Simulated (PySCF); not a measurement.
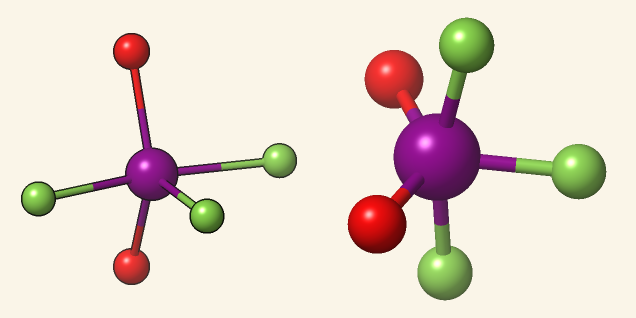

Two views of one molecule. Colours: iodine pink, oxygen red, fluorine green.

Computed geometry: PBE0/def2-SVP with core potentials optimisation.

Question: What is the molecular formula?

Answer: IO2F3, 6 atoms: 1 iodine, 2 oxygen and 3 fluorine.

Question: Count the bonded pairs by element.

Answer: 3 F–I, 2 I–O. Sticks follow a distance rule.

More results for the same structure follow; atom numbers are the same in all pictures, views and colours differ.

## Geometry

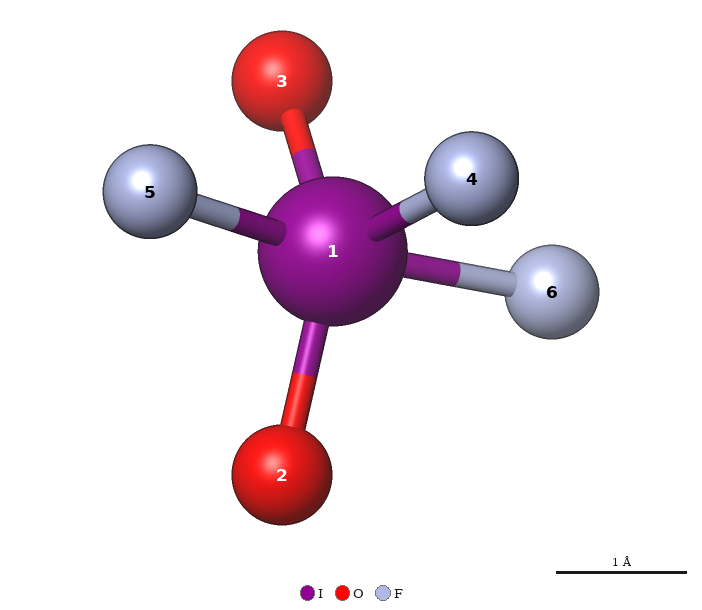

Atoms carry their numbers in the input.

Which atoms are bonded, and how long are the bonds?

```
 bond  length (Å)
I1–O2       1.777
I1–O3       1.777
I1–F4       1.894
I1–F5       1.909
I1–F6       1.909
```

## Electronic properties

Method: RKS-based PBE0, I def2-SVP with ECP28, O def2-SVP, F def2-SVP; scalar-relativistic core potentials; density fitting (PySCF 2.14.0).

Computed properties:

- dipole moment: 0.08 D
- HOMO energy (Kohn–Sham orbital): −10.70 eV
- LUMO energy (Kohn–Sham orbital): −5.33 eV
- HOMO–LUMO gap: 5.37 eV
- mean static polarisability: 37.1 bohr³
- ideal-gas entropy at 298 K (rigid rotor, harmonic): 342.1 J/(mol K)
- harmonic zero-point energy: 33.3 kJ/mol

## Vibrations

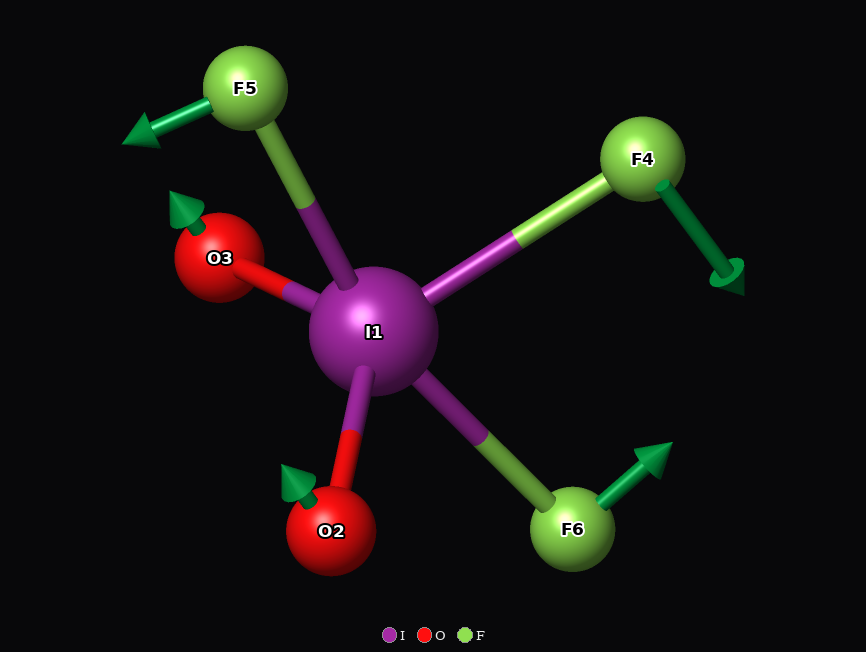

The arrows show one normal mode. Harmonic vibrations computed with RKS-based PBE0, I def2-SVP with ECP28, O def2-SVP, F def2-SVP; scalar-relativistic core potentials; density fitting (PySCF 2.14.0) at a stationary point of the same level.

Question: Describe the motion.

Answer: Mostly F–I–F bending.

Question: At what wavenumber does it lie?

Answer: 309 cm⁻¹, infrared intensity 0.1 km/mol; it is mode 5 of 12 counted from the lowest.

## Thermal motion

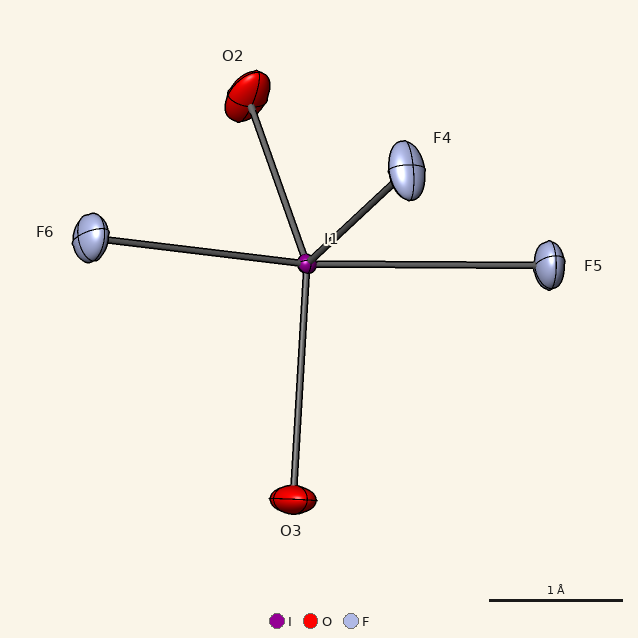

Displacement ellipsoids at the 50 % level, enlarged 2 times, from the internal vibrations of the free molecule (harmonic, no overall translation or rotation; no half-axis is drawn under 0.075 Å). Vibrations computed with RKS-based PBE0, I def2-SVP with ECP28, O def2-SVP, F def2-SVP; scalar-relativistic core potentials; density fitting (PySCF 2.14.0). Temperature: 200 K.

Give the displacement parameters, one line for each set of equivalent atoms.

```
  atom  U_eq (Å²)   rms amplitudes (Å)
    I1    0.00015  0.011, 0.012, 0.014
O2, O3     0.0036  0.035, 0.052, 0.083
    F4     0.0032  0.037, 0.047, 0.078
F5, F6     0.0029  0.037, 0.060, 0.062
```

Run time: the PySCF run behind this (6 atoms in its input) took 40 s of wall time on 4 threads (processor not recorded).
